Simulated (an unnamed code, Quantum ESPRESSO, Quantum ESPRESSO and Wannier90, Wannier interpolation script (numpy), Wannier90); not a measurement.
**Berry curvature and Hall response of 1T CrFI monolayer**

How large a transverse current does the Berry curvature of 1T CrFI monolayer drive, and how does it follow the filling?

Program: Quantum ESPRESSO and Wannier90. Level of theory: PBE, plane waves, spinors with spin–orbit coupling; Wannier interpolation. Results are calculated unless marked as measured.

### Step 1. Starting point

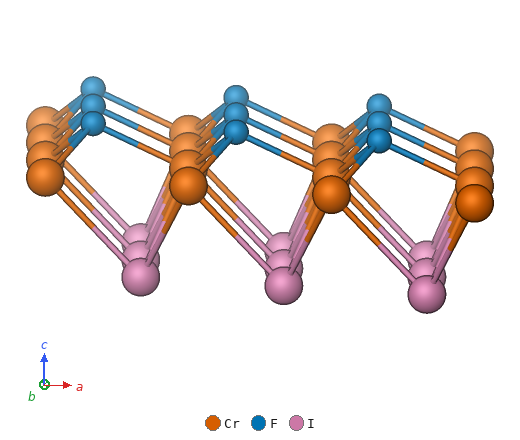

The starting structure, seen nearly edge on (chromium orange, fluorine blue, iodine pink). 3×3×1 cells are drawn. Some periodic images of atoms are drawn too.

The cell holds 3 atoms: 1 Cr, 1 F and 1 I. Its edges and angles: a = 3.252 Å, b = 3.252 Å, c = 15.870 Å, α = 90.0°, β = 90.0°, γ = 120.0°. own sheet built from covalent radii, 13 A of vacuum; start for a relaxation. Vacuum lies along c.

 

### Step 2. Coarse relaxation

The built sheet is only a guess, so atoms and in-plane cell are relaxed first, cheaply: no spin–orbit coupling and a coarse mesh. The height of the cell is held.

input.yaml reads:

```yaml
crystal:
  lattice:
    - [3.25164, 0.0, 0.0]
    - [-1.62582, 2.816003, 0.0]
    - [0.0, 0.0, 15.87]
  atoms:
    - { symbol: Cr, position: [0.0, 0.0, 0.52268221], spin: 3.0 }
    - { symbol: F, position: [0.33333333, 0.66666667, 0.57904183] }
    - { symbol: I, position: [0.66666667, 0.33333333, 0.39827596] }
magnetization:
  spin_polarized: true
kpoints:
  mp_grid: { grid: [6, 6, 1] }
scf:
  occupations: { method: fermi_dirac, width: 0.05 }
  max_iter: 100
hamiltonian:
  xc: pbe
relax:
  adjacent_minimum: "off"
  f_tol: 0.05
  max_steps: 40
  cell: { fix: [c, alpha, beta] }
```

Command:

```console
dft run input.yaml --threads 4 --pin off --max-ram 10240MiB --backend cpu --events-out ev --progress --plain --runs-dir out
```

Numbers of over 12 decimals in the logs are rounded to 6 here.

What it wrote:

```text
Engine: dft, aarch64-unknown-linux-gnu
Pseudopotentials: kind: paw
Pseudopotential: Cr, paw, valence charge 14, recommended cutoff 420 eV (normal), Cr.paw
Pseudopotential: F, paw, valence charge 7, recommended cutoff 420 eV (normal), F.paw
Pseudopotential: I, paw, valence charge 17, recommended cutoff 420 eV (normal), I.paw
Functional definition: PBE
[...]
F+E_penalty+E_count = -11699.20386932 eV   max|allowed force component| = 1.372e-2 eV/Å   (the final SCF, on the basis selected at the relaxed cell)
  cell:  # Å, volume = 188.9075 Å³
    - [3.707412, 0, 0]
    - [-1.853706, 3.210713, 0]
    - [0, 0, 15.87]
  atoms:
    - { symbol: Cr, position: [0, 0, 0.521049] }
    - { symbol: F, position: [0.333333, 0.666667, 0.570302] }
    - { symbol: I, position: [0.666667, 0.333333, 0.408649] }
[key lines of the parts left out:]
SCF converged after 10 iterations
Magnetization: 4.0000 μB (21.0000 up, 17.0000 down)
Free energy (F): -11699.203869 eV
Fermi energy:    0.227129 eV
P = ⅓ Tr σ = -0.0029 GPa (-0.029 kbar)
```

The job ended after 12 s (4 threads of Arm Neoverse V2, shared host; peak memory 0.5 GiB; 43 s of CPU time).

The steps of the relaxation:

```
step  energy less that of the first step (eV)  largest force component (eV/Å)  pressure (GPa)  volume (Å³)
   1                                   0.0000                          0.9223            6.40       145.32
   2                                  -0.5617                          0.5228            2.79       159.82
   3                                  -0.7862                          0.1962            0.68       175.02
   4                                  -0.7984                          0.1132           -0.11       179.22
   5                                  -0.7991                          0.0340           -0.12       179.42
  6*                                  -0.8962                          0.0263            0.69       179.42
   7                                  -0.9177                          0.0155            0.28       185.05
   8                                  -0.9195                          0.0136           -0.01       188.91
  9*                                  -0.9258                          0.0137            0.00       188.91
```

Relaxation steps marked * repeat the geometry before them on a plane-wave basis chosen anew for their cell, so energy and pressure can jump there.

The run keeps the 6 symmetry operations that it works with, so distortions that break them were not tested.

```
cell as run  before  after   change
      a (Å)   3.252  3.707  +14.0 %
      b (Å)   3.252  3.707  +14.0 %
```

The atoms that moved most (Å, along periodic axes as changes of fractional coordinates times the final cell, across vacuum about the mean position):

```
atom     dx     dy      dz  length
  I3  0.000  0.000   0.165   0.165
  F2  0.000  0.000  -0.139   0.139
 Cr1  0.000  0.000  -0.026   0.026
```

Final coordinates:

```xyz
3
Lattice="3.7074 0.0000 0.0000 -1.8537 3.2107 0.0000 0.0000 0.0000 15.8700" Properties=species:S:1:pos:R:3
Cr    0.0000    0.0000    8.2690
F     0.0000    2.1405    9.0507
I     1.8537    1.0702    6.4853
```

### Step 3. Relaxation

A finer mesh and a tighter force limit carry the relaxation on; a new start also renews the basis for the changed cell.

input.yaml, the sections that differ from step 2:

```yaml
crystal:
  lattice:
    - [3.7074121249, 0.0, 0.0]
    - [-1.8537060624, 3.2107130824, 0.0]
    - [0.0, 0.0, 15.87]
  atoms:
    - { symbol: Cr, position: [0.0, 0.0, 0.5210486855], spin: 3.0 }
    - { symbol: F, position: [0.3333333333, 0.6666666667, 0.5703023686] }
    - { symbol: I, position: [0.6666666667, 0.3333333333, 0.4086489459] }
kpoints:
  mp_grid: { grid: [7, 7, 1] }
relax:
  adjacent_minimum: "off"
  f_tol: 0.01
  max_steps: 60
  cell: { fix: [c, alpha, beta] }
# magnetization, scf, hamiltonian: as in step 2
```

What it wrote:

```text
[...]
Crystal: 3 atoms, lattice volume = 188.908 Å³
Basis set: ecut = 420 eV, 3713 PW (Γ), exchange–correlation on 50×50×216 points (8 copies of the dense FFT grid, shifted against one another)
Bands: 25, of which v1, the nominal top of the filled ones, is band 19 counted from 1 (18 counted from 0)
Symmetry: 6 space group operations
[...]
P = ⅓ Tr σ = 0.0070 GPa (0.070 kbar)
--- Relaxed structure (3 steps of the walk, 3 accepted, 1 SCFs on fresh bases) ---
[...]
cell:  # Å, volume = 189.6190 Å³
    - [3.714387, -2.8921856664510893e-11, 0]
    - [-1.857193, 3.216753, 0]
    - [0, 0, 15.87]
  atoms:
    - { symbol: Cr, position: [0, 0, 0.521050] }
    - { symbol: F, position: [0.333333, 0.666667, 0.569892] }
    - { symbol: I, position: [0.666667, 0.333333, 0.409059] }
[key lines of the parts left out:]
SCF converged after 9 iterations
Magnetization: 4.0000 μB (21.0000 up, 17.0000 down)
Free energy (F): -11699.200103 eV
Fermi energy:    0.240329 eV
```

Wall time 6.9 s (4 threads); peak memory 0.5 GiB.

Relaxation path:

```
step  energy less that of the first step (eV)  largest force component (eV/Å)  pressure (GPa)  volume (Å³)
   1                                   0.0000                          0.0176            0.02       188.91
   2                                   0.0001                          0.0169            0.03       189.58
   3                                   0.0001                          0.0024            0.00       189.62
  4*                                  -0.0003                          0.0025            0.01       189.62
```

Relaxation steps marked * repeat the geometry before them on a plane-wave basis chosen anew for their cell, so energy and pressure can jump there.

The run keeps the 6 symmetry operations that it works with, so distortions that break them were not tested.

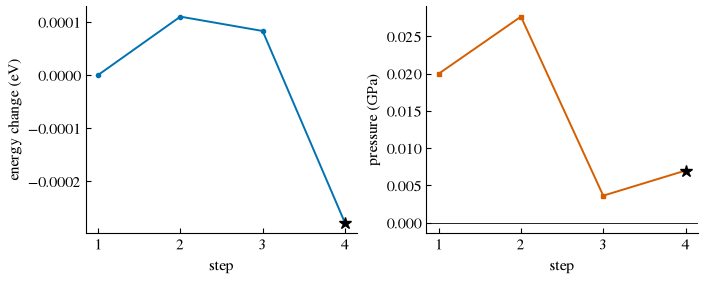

Energy and pressure along the relaxation. Stars mark steps on a basis chosen anew.

```
cell as run  before  after  change
      a (Å)   3.707  3.714  +0.2 %
      b (Å)   3.707  3.714  +0.2 %
```

The relaxed structure:

```xyz
3
Lattice="3.7144 0.0000 0.0000 -1.8572 3.2168 0.0000 0.0000 0.0000 15.8700" Properties=species:S:1:pos:R:3
Cr    0.0000    0.0000    8.2691
F     0.0000    2.1445    9.0442
I     1.8572    1.0723    6.4918
```

The relaxations use PAW potentials, the runs below norm-conserving ones.

### Step 4. SCF on spinors

Without spin–orbit coupling the anomalous Hall conductivity of a collinear magnet vanishes, so the run uses two-component states. It also sets the energy scale for the windows of the Wannier step. With the coupling on, the direction of the moments lowers the symmetry and decides which components may be finite.

Starting order: parallel moments, majority spin along (0.00, 0.00, 1.00).

scf.in reads:

```
&control
  calculation = 'scf', prefix = 'w', outdir = './tmp', pseudo_dir = './pseudo'
/
&system
  ibrav = 0, nat = 3, ntyp = 3
  ecutwfc = 80
  occupations = 'smearing', smearing = 'gauss', degauss = 0.009996
  nbnd = 39
  noncolin = .true., lspinorb = .true.
  starting_magnetization(1) = 0.321, angle1(1) = 0.0000, angle2(1) = 0.0000
/
&electrons
  conv_thr = 1e-09, mixing_beta = 0.4, mixing_mode = 'TF', electron_maxstep = 100
/
CELL_PARAMETERS angstrom
 3.71438687 -0.00000000 0.00000000
 -1.85719344 3.21675339 -0.00000000
 0.00000000 -0.00000000 15.87000000
ATOMIC_SPECIES
 Cr 1.0 Cr.upf
 F 1.0 F.upf
 I 1.0 I.upf
ATOMIC_POSITIONS crystal
 Cr -0.00000000 -0.00000000 0.52104952
 F 0.33333333 0.66666667 0.56989173
 I 0.66666667 0.33333333 0.40905875
K_POINTS automatic
 7 7 1 0 0 0
```

Command:

```console
OMP_NUM_THREADS=1 mpirun -n 4 pw.x -nk 4 -in scf.in > scf.out
```

What it wrote:

```text
[excerpt: banner, timings and solver notes left out]
Program PWSCF v.7.5 starts
     bravais-lattice index     =            0
     lattice parameter (alat)  =       7.0192  a.u.
     unit-cell volume          =    1279.6124 (a.u.)^3
     number of atoms/cell      =            3
     number of atomic types    =            3
     number of electrons       =        28.00
     number of Kohn-Sham states=           39
     kinetic-energy cutoff     =      80.0000  Ry
     charge density cutoff     =     320.0000  Ry
     scf convergence threshold =      1.0E-09
     mixing beta               =       0.4000
     number of iterations used =            8  TF        mixing
     Exchange-correlation= PBE
                           (   1   4   3   4   0   0   0)
     Noncollinear calculation with spin-orbit
     celldm(1)=   7.019174  celldm(2)=   0.000000  celldm(3)=   0.000000
     celldm(4)=   0.000000  celldm(5)=   0.000000  celldm(6)=   0.000000
     crystal axes: (cart. coord. in units of alat)
               a(1) = (   1.000000  -0.000000   0.000000 )
               a(2) = (  -0.500000   0.866025  -0.000000 )
               a(3) = (   0.000000  -0.000000   4.272576 )
     reciprocal axes: (cart. coord. in units 2 pi/alat)
               b(1) = (  1.000000  0.577350  0.000000 )
               b(2) = (  0.000000  1.154701  0.000000 )
               b(3) = (  0.000000  0.000000  0.234051 )
     PseudoPot. # 1 for Cr read from file:
     ./pseudo/Cr.upf
     Pseudo is Norm-conserving + core correction, Zval = 14.0
     Generated using ONCVPSP code by D. R. Hamann
     PseudoPot. # 2 for F  read from file:
     ./pseudo/F.upf
     Pseudo is Norm-conserving + core correction, Zval =  7.0
     Generated using ONCVPSP code by D. R. Hamann
     PseudoPot. # 3 for I  read from file:
     ./pseudo/I.upf
     Pseudo is Norm-conserving + core correction, Zval =  7.0
     Generated using ONCVPSP code by D. R. Hamann
     atomic species   valence    mass     pseudopotential
     Cr               14.00     1.00000     Cr( 1.00)
     F                 7.00     1.00000     F ( 1.00)
     I                 7.00     1.00000     I ( 1.00)
      6 Sym. Ops. (no inversion) found
   Cartesian axes
     site n.     atom                  positions (alat units)
         1        Cr     tau(   1) = (   0.0000000   0.0000000   2.2262236  )
[... cut ...]
    -1.6951  -1.3615  -1.3098  -0.4331  -0.1025   1.8851   2.2175   2.3008
     2.3818   2.4803   2.6420   3.3067   4.2209   4.4676   4.8160
          k =-0.1429 0.4124 0.0000 ( 15487 PWs)   bands (ev):
   -73.0866 -69.0773 -44.9336 -44.6131 -44.2024 -40.7686 -40.4158 -40.1505
   -24.0022 -23.9454 -13.6907 -13.6381  -6.5782  -6.3304  -6.1413  -5.9373
    -5.9105  -5.7683  -5.1518  -4.7973  -3.9520  -3.7160  -3.3799  -3.1275
    -1.7133  -1.3963  -1.2463  -0.4694  -0.1880   1.8479   2.2728   2.3972
     2.5411   2.7160   3.4179   4.3382   4.4283   4.9311   5.4114
          k =-0.1429 0.5774 0.0000 ( 15456 PWs)   bands (ev):
   -73.0865 -69.0771 -44.9351 -44.6128 -44.2037 -40.7703 -40.4153 -40.1528
   -23.9927 -23.9358 -13.4905 -13.4299  -6.7423  -6.4721  -6.1955  -6.0300
    -5.9880  -5.8791  -5.2028  -4.9278  -4.0469  -3.8559  -3.4927  -3.3034
    -1.7065  -1.4497  -1.2310  -0.5018   0.0226   1.8144   2.2580   2.5303
     2.6384   2.9015   3.2586   4.0892   5.1422   5.4909   5.6608
          k =-0.2857 0.4949 0.0000 ( 15498 PWs)   bands (ev):
   -73.0865 -69.0771 -44.9356 -44.6127 -44.2038 -40.7702 -40.4152 -40.1539
   -23.9907 -23.9333 -13.4448 -13.3819  -6.5263  -6.2990  -6.2747  -6.0918
    -5.9381  -5.8676  -5.2515  -4.7923  -4.3206  -4.2480  -3.7974  -3.5171
    -1.7124  -1.4324  -1.1680  -0.7648   0.1197   1.9814   2.2035   2.4006
     2.6013   2.9916   3.7401   4.6557   5.3304   5.4448   5.8843
     the Fermi energy is    -0.2130 ev
!    total energy              =    -253.24827265 Ry
     estimated scf accuracy    <          6.0E-10 Ry
     smearing contrib. (-TS)   =      -0.00153244 Ry
     internal energy E=F+TS    =    -253.24674021 Ry
     The total energy is F=E-TS. E is the sum of the following terms:
     one-electron contribution =    -820.05199747 Ry
     hartree contribution      =     413.24962136 Ry
     xc contribution           =     -45.64920960 Ry
     ewald contribution        =     199.20484550 Ry
     total magnetization       =    -0.00    -0.00     4.00 Bohr mag/cell
     absolute magnetization    =     4.22 Bohr mag/cell
     convergence has been achieved in  40 iterations
     XML data file, charge density, pseudopotentials, collected wavefunctions
     Called by init_run:
     Called by electrons:
     Called by c_bands:
     Called by *egterg:
     Called by h_psi:
     General routines
     Parallel routines
=------------------------------------------------------------------------------=
   JOB DONE.
=------------------------------------------------------------------------------=
=------------------------------------------------------------------------------=
   JOB DONE.
=------------------------------------------------------------------------------=
```

Read from the output:

| Quantity | Value |
| --- | --- |
| Fermi energy | -0.213 eV |
| magnetization | 0, 0, 4 μB |
| absolute magnetization | 4.22 μB |

Spin moment in the sphere by atom:

```
atom  x (μB)  y (μB)  z (μB)  size
 Cr1    0.00    0.00    3.41  3.41
  F2    0.00    0.00    0.03  0.03
  I3    0.00    0.00   -0.09  0.09
```

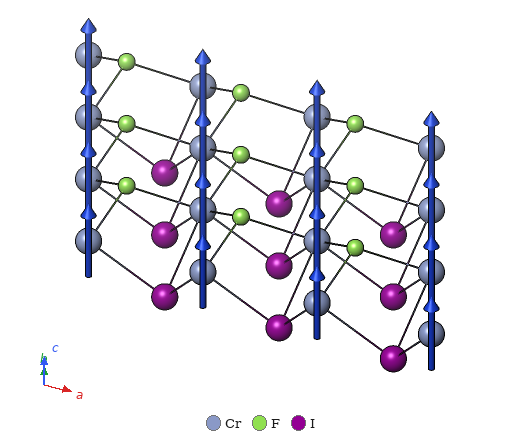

Spin moment in the sphere as arrows, the longest 3.41 μB. 3×3×1 cells are drawn. Some periodic images of atoms are drawn too.

The run ends ferromagnetic, in the typed pattern.

### Step 5. Reference path

A path that lies mostly off the mesh serves as the test of the interpolation.

bands.in reads:

```
&control
  calculation = 'bands', prefix = 'w', outdir = './tmp', pseudo_dir = './pseudo', verbosity = 'low'
/
&system
  ibrav = 0, nat = 3, ntyp = 3
  ecutwfc = 80
  occupations = 'smearing', smearing = 'gauss', degauss = 0.009996
  nbnd = 39
  noncolin = .true., lspinorb = .true.
  starting_magnetization(1) = 0.321, angle1(1) = 0.0000, angle2(1) = 0.0000
/
&electrons
  conv_thr = 1e-09, mixing_beta = 0.4, mixing_mode = 'TF', electron_maxstep = 100, diago_full_acc = .true.
/
CELL_PARAMETERS angstrom
 3.71438687 -0.00000000 0.00000000
 -1.85719344 3.21675339 -0.00000000
 0.00000000 -0.00000000 15.87000000
ATOMIC_SPECIES
 Cr 1.0 Cr.upf
 F 1.0 F.upf
 I 1.0 I.upf
ATOMIC_POSITIONS crystal
 Cr -0.00000000 -0.00000000 0.52104952
 F 0.33333333 0.66666667 0.56989173
 I 0.66666667 0.33333333 0.40905875
K_POINTS crystal_b
4
 0.00000000 0.00000000 0.00000000 10
 0.50000000 0.00000000 -0.00000000 10
 0.33333333 0.33333333 -0.00000000 10
 0.00000000 0.00000000 0.00000000 10
```

Command:

```console
OMP_NUM_THREADS=1 mpirun -n 4 pw.x -nk 4 -in bands.in > bands.out
```

What it wrote:

```text
[excerpt: banner, timings and solver notes left out]
[banner, memory and clock lines left out]
     bravais-lattice index     =            0
     lattice parameter (alat)  =       7.0192  a.u.
     unit-cell volume          =    1279.6124 (a.u.)^3
     number of atoms/cell      =            3
     number of atomic types    =            3
     number of electrons       =        28.00
     number of Kohn-Sham states=           39
     kinetic-energy cutoff     =      80.0000  Ry
     charge density cutoff     =     320.0000  Ry
     Exchange-correlation= PBE
[...]
2.0569   2.1507   2.7945   2.8895   3.4800   3.6349   3.9991
          k = 0.0000 0.0000 0.0000 ( 15349 PWs)   bands (ev):
   -73.0876 -69.0783 -44.9265 -44.6151 -44.1955 -40.7601 -40.4187 -40.1391
   -24.0527 -23.9958 -14.4992 -14.4680  -6.2005  -6.1821  -6.1399  -5.9147
    -5.8979  -5.8615  -4.3010  -4.1886  -2.4164  -2.0844  -1.9992  -1.7048
    -1.6958  -1.5694  -1.3665   0.1562   0.5168   1.2707   1.8049   2.0028
     2.0165   2.0603   2.8477   2.9287   3.4237   3.5516   3.9473
     XML data file, pseudopotentials, collected wavefunctions
```

### Step 6. States on the Wannier mesh

This interface needs every point of a uniform mesh, without symmetry, and many empty states for the outer window.

nscf.in reads:

```
&control
  calculation = 'nscf', prefix = 'w', outdir = './tmp', pseudo_dir = './pseudo', verbosity = 'low'
/
&system
  ibrav = 0, nat = 3, ntyp = 3
  ecutwfc = 80
  occupations = 'smearing', smearing = 'gauss', degauss = 0.009996
  nbnd = 102
  noncolin = .true., lspinorb = .true.
  starting_magnetization(1) = 0.321, angle1(1) = 0.0000, angle2(1) = 0.0000
  nosym = .true., noinv = .true.
/
&electrons
  conv_thr = 1e-09, mixing_beta = 0.4, mixing_mode = 'TF', electron_maxstep = 100, diago_full_acc = .true.
/
CELL_PARAMETERS angstrom
 3.71438687 -0.00000000 0.00000000
 -1.85719344 3.21675339 -0.00000000
 0.00000000 -0.00000000 15.87000000
ATOMIC_SPECIES
 Cr 1.0 Cr.upf
 F 1.0 F.upf
 I 1.0 I.upf
ATOMIC_POSITIONS crystal
 Cr -0.00000000 -0.00000000 0.52104952
 F 0.33333333 0.66666667 0.56989173
 I 0.66666667 0.33333333 0.40905875
K_POINTS crystal
16
 0.0000000000 0.0000000000 0.0000000000 0.06250000
 0.0000000000 0.2500000000 0.0000000000 0.06250000
 0.0000000000 0.5000000000 0.0000000000 0.06250000
 ... (the rest of the uniform mesh)
```

Command:

```console
OMP_NUM_THREADS=1 mpirun -n 4 pw.x -nk 4 -in nscf.in > nscf.out
```

What it wrote:

```text
[excerpt: banner, timings and solver notes left out]
[banner, memory and clock lines left out]
     bravais-lattice index     =            0
     lattice parameter (alat)  =       7.0192  a.u.
     unit-cell volume          =    1279.6124 (a.u.)^3
     number of atoms/cell      =            3
     number of atomic types    =            3
     number of electrons       =        28.00
     number of Kohn-Sham states=          102
     kinetic-energy cutoff     =      80.0000  Ry
     charge density cutoff     =     320.0000  Ry
[...]
11.5478  11.7101  12.0710  12.1954  12.2810  12.5613  12.6873  12.9593
    13.0006  13.2412  13.4428  13.7161  14.7766  15.1078  15.2306  15.3515
    15.4382  15.7010  16.0059  16.0385  16.2931  16.3260  16.5033  16.7077
    16.7677  17.0966  17.1958  17.3525  17.5625  17.8444  17.9511  18.1867
    19.0267  19.2462  19.5754  19.9157  20.2554  20.4418
     the Fermi energy is    -0.1279 ev
     (compare with:    -0.2130 eV, computed in scf)
     XML data file, pseudopotentials, collected wavefunctions
```

### Step 7. The interface to Wannier90

Overlaps between neighbouring points give spreads and the position operator; the spin matrices serve the spin current.

pw2wan.in reads:

```
&inputpp
  outdir = './tmp', prefix = 'w', seedname = 'w'
  write_mmn = .true., write_amn = .true., write_spn = .true., spn_formatted = .true.
/
```

Command:

```console
OMP_NUM_THREADS=1 mpirun -n 4 pw2wannier90.x -in pw2wan.in > pw2wannier90.out
```

What it wrote:

```text
[excerpt: banner, timings and solver notes left out]
[banner, memory and clock lines left out]
     Reading nscf_save data
     ./tmp/w.save/
     IMPORTANT: XC functional enforced from input :
     Exchange-correlation= PBE
                           (   1   4   3   4   0   0   0)
     Any further DFT definition will be discarded
     Please, verify this is what you really want
     Reading collected, re-writing distributed wavefunctions
      Spin CASE ( non-collinear )
  Wannier mode is: standalone
  -----------------
  *** Reading nnkp
  -----------------
[...]
0.000000    0.000000    2.226226  2  1  1    1.000000
[... cut ...]
  *** Compute  A projections
  Number of local k points =       16
  AMN calculated
  ---------------
  *** Compute  M
  ---------------
  Number of local k points =       16
  MMN calculated
  ------------------
  *** Compute  Spin
  ------------------
  Number of local k points =       16
  SPIN calculated
  *** Orbital terms are not computed
  *** SHC terms are not computed
  ----------------
  *** Write bands
  ----------------
  *** Plot info is not printed
  *** Parity info is not printed
  ------------
  *** Stop pp
  ------------
     Internal routines:
     Internal routines:
```

(Part 1 of 3 ends here.)

[Logs and program files are shortened in this print: banners, set-up blocks, solver, clock and traceback lines can be left out without a mark of their own.]

[Logs are printed without paths, hosts, clocks, repeated set-up lines and the standing remarks that a program may print on its own settings, such as how far it seeks lower states.]

[Hosts, paths, dates, database ids (printed as entryN), source tags and the programs' standing remarks are cut or masked in the printed files.]

[Where a cell is said to come from a database of computed structures, the database is the Materials Project.]

[Lattice constants of own cells that a recipe calls measured were typed without a cited source.]
